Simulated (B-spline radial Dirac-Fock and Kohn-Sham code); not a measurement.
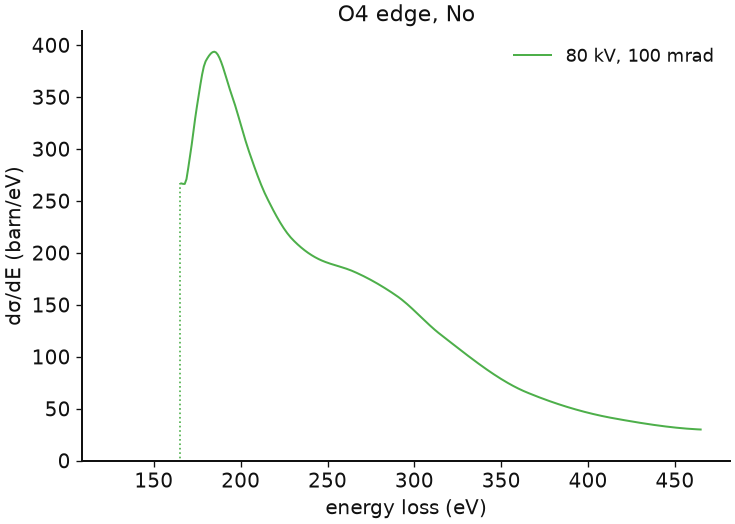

Energy-differential cross section of an inner-shell edge in electron energy loss, for the beam voltage and collection angle in the key. Species: the nobelium atom, O4 (5d3/2) edge at 164.8 eV (a computed orbital energy). Level of theory: the first Born approximation on oscillator strengths in a Dirac–Hartree–Slater potential with a Latter tail, continuum alone (no white lines or fine structure); calculated with a B-spline radial atomic code.

Q: What partial cross section goes with a 100 eV window at 80 kV, 100 mrad?

A: 26700 barn.
